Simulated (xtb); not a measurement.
# Geometry relaxation, with input and output: SiSCl$_{2}$F (part 1 of 3)

The run: geometry relaxation of SiSCl$_{2}$F, multiplicity 2, SMILES F[Si]([S])(Cl)Cl. Method and program: GFN2-xTB (xtb 6.7.1).

The geometry comes from this level: PBE0-D4/def2-TZVP.

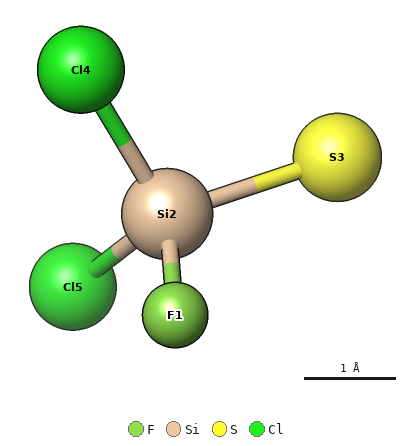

Figure 1. The structure as given in the input (ball-and-stick view, seen at a tilt; atoms are numbered from 1 in the order of the input). Bond lengths as drawn: Cl–Si 2.02 Å, F–Si 1.58 Å and S–Si 2.09 Å.

The input (mol.xyz)
```
5
Cl2FSSi
F      0.913000    -0.947500     1.032900
Si     0.055100    -0.061700     0.044800
S     -1.688700     0.698800     0.916700
Cl    -0.458100    -1.248600    -1.511600
Cl     1.228500     1.485300    -0.524300
```

File .CHRG
```
0
```

File .UHF
```
1
```

Launched with:
```bash
xtb mol.xyz --ohess vtight --parallel 1 > out.txt 2> xtb.err
```

Output
```
* xtb version 6.7.1
   ID    Z sym.   atoms
    1    9 F      1
    2   14 Si     2
    3   16 S      3
    4   17 Cl     4, 5

           -------------------------------------------------
          |                Calculation Setup                |
           -------------------------------------------------

          program call               : xtb mol.xyz --ohess vtight --parallel 1
          coordinate file            : mol.xyz
          omp threads                :                     1

           -------------------------------------------------
          |                 G F N 2 - x T B                 |
           -------------------------------------------------

      * Hamiltonian:
        H0-scaling (s, p, d)           1.850000    2.230000    2.230000
        zeta-weighting                 0.500000
      * Dispersion:
        s8                             2.700000
        a1                             0.520000
        a2                             5.000000
        s9                             5.000000
      * Repulsion:
        kExp                           1.500000    1.000000
        rExp                           1.000000
      * Coulomb:
        alpha                          2.000000
        third order                    shell-resolved
        anisotropic                    true
        a3                             3.000000
        a5                             4.000000
        cn-shift                       1.200000
        cn-exp                         4.000000
        max-rad                        5.000000

          ...................................................
          :                      SETUP                      :
          :.................................................:
          :  # basis functions                  44          :
          :  # atomic orbitals                  40          :
          :  # shells                           14          :
          :  # electrons                        31          :
          :  max. iterations                   250          :
          :  Hamiltonian                  GFN2-xTB          :
          :  restarted?                      false          :
          :  GBSA solvation                  false          :
          :  PC potential                    false          :
          :  electronic temp.          300.0000000     K    :
          :  accuracy                    1.0000000          :
          :  -> integral cutoff          0.2500000E+02      :
          :  -> integral neglect         0.1000000E-07      :
          :  -> SCF convergence          0.1000000E-05 Eh   :
          :  -> wf. convergence          0.1000000E-03 e    :
          :  Broyden damping             0.4000000          :
          :  net charge                          0          :
          :  unpaired electrons                  1          :
          ...................................................

 iter      E             dE          RMSdq      gap      omega  full diag
   1    -18.8722657 -0.188723E+02  0.749E+00    7.03       0.0  T
   2    -18.9355870 -0.633213E-01  0.433E+00    5.99       1.0  T
   3    -18.9501627 -0.145757E-01  0.365E+00    6.59       1.0  T
   4    -18.9578014 -0.763866E-02  0.343E+00    6.38       1.0  T
   5    -18.9590348 -0.123338E-02  0.113E+00    6.09       1.0  T
   6    -18.9616498 -0.261506E-02  0.602E-01    6.42       1.0  T
   7    -18.9625934 -0.943603E-03  0.294E-01    6.27       1.0  T
   8    -18.9627423 -0.148817E-03  0.159E-01    6.34       1.0  T
   9    -18.9627299  0.123714E-04  0.164E-01    6.30       1.0  T
  10    -18.9627218  0.812928E-05  0.173E-01    6.30       1.0  T
  11    -18.9627575 -0.356965E-04  0.123E-01    6.31       1.0  T
  12    -18.9628019 -0.444623E-04  0.195E-02    6.33       2.3  T
  13    -18.9628030 -0.110907E-05  0.282E-03    6.33      15.9  T
  14    -18.9628030 -0.165785E-07  0.133E-03    6.33      33.7  T
  15    -18.9628030 -0.523524E-08  0.588E-04    6.33      76.1  T
  16    -18.9628030 -0.930633E-09  0.237E-04    6.33     188.4  T

   *** convergence criteria satisfied after 16 iterations ***

         #    Occupation            Energy/Eh            Energy/eV
      -------------------------------------------------------------
         1        2.0000           -1.0936099             -29.7586
       ...           ...                  ...                  ...
        10        2.0000           -0.4887483             -13.2995
        11        2.0000           -0.4722112             -12.8495
        12        2.0000           -0.4676223             -12.7247
        13        2.0000           -0.4615449             -12.5593
        14        2.0000           -0.4557312             -12.4011
        15        1.5441           -0.4289065             -11.6711
        16        1.4559           -0.4285705             -11.6620 (HOMO)
        17                         -0.1958319              -5.3289 (LUMO)
        18                         -0.1877460              -5.1088
        19                         -0.1875743              -5.1042
        20                         -0.1316381              -3.5821
        21                         -0.0453817              -1.2349
       ...                                ...                  ...
        40                          0.9487872              25.8178
      -------------------------------------------------------------
                  HL-Gap            0.2327386 Eh            6.3331 eV
             Fermi-level           -0.3704698 Eh          -10.0810 eV

 SCC (total)                   0 d,  0 h,  0 min,  0.013 sec
 SCC setup                      ...        0 min,  0.000 sec (  1.292%)
 Dispersion                     ...        0 min,  0.000 sec (  0.252%)
 classical contributions        ...        0 min,  0.000 sec (  0.154%)
 integral evaluation            ...        0 min,  0.002 sec ( 15.728%)
 iterations                     ...        0 min,  0.007 sec ( 55.607%)
 molecular gradient             ...        0 min,  0.003 sec ( 25.439%)
 printout                       ...        0 min,  0.000 sec (  1.264%)

         :::::::::::::::::::::::::::::::::::::::::::::::::::::
         ::                     SUMMARY                     ::
         :::::::::::::::::::::::::::::::::::::::::::::::::::::
         :: total energy             -18.922804303013 Eh    ::
         :: gradient norm              0.031250600848 Eh/a0 ::
         :: HOMO-LUMO gap              6.333139949118 eV    ::
         ::.................................................::
         :: SCC energy               -18.962801223110 Eh    ::
         :: -> isotropic ES            0.034841443999 Eh    ::
         :: -> anisotropic ES         -0.000632610158 Eh    ::
         :: -> anisotropic XC         -0.001785765033 Eh    ::
         :: -> dispersion             -0.005677290675 Eh    ::
         :: repulsion energy           0.039996920096 Eh    ::
         :: add. restraining           0.000000000000 Eh    ::
         :: total charge               0.000000000000 e     ::
         :::::::::::::::::::::::::::::::::::::::::::::::::::::

      -----------------------------------------------------------
     |                   =====================                   |
     |                        A N C O P T                        |
     |                   =====================                   |
     |               Approximate Normal Coordinate               |
     |                Rational Function Optimizer                |
      -----------------------------------------------------------
      -----------------------------------------------------------
     |                   =====================                   |
     |                        A N C O P T                        |
     |                   =====================                   |
     |               Approximate Normal Coordinate               |
     |                Rational Function Optimizer                |
      -----------------------------------------------------------

          ...................................................
          :                      SETUP                      :
          :.................................................:
          :   optimization level         verytight          :
          :   max. optcycles                   200          :
          :   ANC micro-cycles                  20          :
          :   degrees of freedom                 9          :
          :.................................................:
          :   RF solver                   davidson          :
          :   write xtbopt.log                true          :
          :   linear?                        false          :
          :   energy convergence         0.1000000E-06 Eh   :
          :   grad. convergence          0.2000000E-03 Eh/α :
          :   maxmium RF displ.          1.0000000          :
          :   Hlow (freq-cutoff)         0.1000000E-01      :
          :   Hmax (freq-cutoff)         5.0000000          :
          :   S6 in model hess.         20.0000000          :
          ...................................................

generating ANC from exact Hessian ...
Using Lindh-Hessian (1995)
 Shifting diagonal of input Hessian by    7.1779175997535704E-003
 Lowest  eigenvalues of input Hessian
    0.000000    0.000000    0.000000    0.000000    0.000000    0.000000
    0.010000    0.011486    0.024413    0.040696    0.045908    0.180125
    0.358550    0.432399    1.723518
 Highest eigenvalues
    0.040696    0.045908    0.180125    0.358550    0.432399    1.723518

........................................................................
.............................. CYCLE    1 ..............................
........................................................................

 iter      E             dE          RMSdq      gap      omega  full diag
   1    -18.9628030 -0.189628E+02  0.453E-04    6.33       0.0  T
   2    -18.9628030  0.479616E-11  0.852E-04    6.33      52.5  T
   3    -18.9628030 -0.521151E-09  0.223E-04    6.33     200.9  T
     SCC iter.                  ...        0 min,  0.002 sec
     gradient                   ...        0 min,  0.004 sec
 * total energy  :   -18.9228043 Eh     change       -0.6511058E-10 Eh
   gradient norm :     0.0312501 Eh/α   predicted     0.0000000E+00 (-100.00%)
   displ. norm   :     0.2527437 α      lambda       -0.2651435E-02
   maximum displ.:     0.2086024 α      in ANC's #3, #2, #7, ...

........................................................................
.............................. CYCLE    2 ..............................
........................................................................

 iter      E             dE          RMSdq      gap      omega  full diag
   1    -18.9617292 -0.189617E+02  0.115E+00    5.87       0.0  T
   2    -18.9602163  0.151297E-02  0.253E+00    5.86       1.0  T
   3    -18.9620805 -0.186426E-02  0.317E-01    5.88       1.0  T
   4    -18.9620867 -0.613626E-05  0.128E-01    5.87       1.0  T
   5    -18.9620789  0.779307E-05  0.964E-02    5.89       1.0  T
   6    -18.9620997 -0.208602E-04  0.437E-02    5.88       1.0  T
   7    -18.9621005 -0.715928E-06  0.485E-02    5.88       1.0  T
   8    -18.9621011 -0.633285E-06  0.326E-02    5.88       1.4  T
   9    -18.9621016 -0.499080E-06  0.165E-02    5.88       2.7  T
  10    -18.9621017 -0.149478E-06  0.912E-03    5.88       4.9  T
  11    -18.9621017 -0.129379E-07  0.730E-03    5.88       6.1  T
  12    -18.9621018 -0.119792E-07  0.420E-03    5.88      10.7  T
  13    -18.9621018 -0.672237E-08  0.787E-04    5.88      56.9  T
  14    -18.9621018 -0.475303E-09  0.443E-04    5.88     101.0  T
     SCC iter.                  ...        0 min,  0.005 sec
     gradient                   ...        0 min,  0.003 sec
 * total energy  :   -18.9241996 Eh     change       -0.1395249E-02 Eh
   gradient norm :     0.0166599 Eh/α   predicted    -0.1410406E-02 (   1.09%)
   displ. norm   :     0.0996644 α      lambda       -0.6380028E-03
   maximum displ.:     0.0843739 α      in ANC's #4, #2, #7, ...

........................................................................
.............................. CYCLE    3 ..............................
........................................................................

 iter      E             dE          RMSdq      gap      omega  full diag
   1    -18.9628161 -0.189628E+02  0.519E-01    5.89       0.0  T
   2    -18.9628534 -0.372946E-04  0.336E-01    5.87       1.0  T
   3    -18.9627549  0.985683E-04  0.618E-01    5.85       1.0  T
   4    -18.9628646 -0.109687E-03  0.110E-01    5.85       1.0  T
   5    -18.9628653 -0.775987E-06  0.427E-02    5.86       1.0  T
   6    -18.9628657 -0.396132E-06  0.229E-02    5.85       2.0  T
   7    -18.9628667 -0.101085E-05  0.149E-02    5.86       3.0  T
   8    -18.9628668 -0.103965E-06  0.164E-02    5.86       2.7  T
   9    -18.9628669 -0.870414E-07  0.517E-03    5.86       8.7  T
  10    -18.9628670 -0.165840E-07  0.217E-03    5.86      20.6  T
  11    -18.9628670 -0.411229E-08  0.667E-04    5.86      67.0  T
  12    -18.9628670 -0.602011E-09  0.391E-04    5.86     114.5  T
     SCC iter.                  ...        0 min,  0.005 sec
     gradient                   ...        0 min,  0.003 sec
 * total energy  :   -18.9244675 Eh     change       -0.2679695E-03 Eh
   gradient norm :     0.0058424 Eh/α   predicted    -0.3221690E-03 (  20.23%)
   displ. norm   :     0.0794898 α      lambda       -0.1415519E-03
   maximum displ.:     0.0708874 α      in ANC's #2, #3, #7, ...
```

Run time: the xtb run behind this (5 atoms in its input) needed 0.33 s on one thread of AMD EPYC 7R13 (Zen 3). The host was shared, so the time is rough.
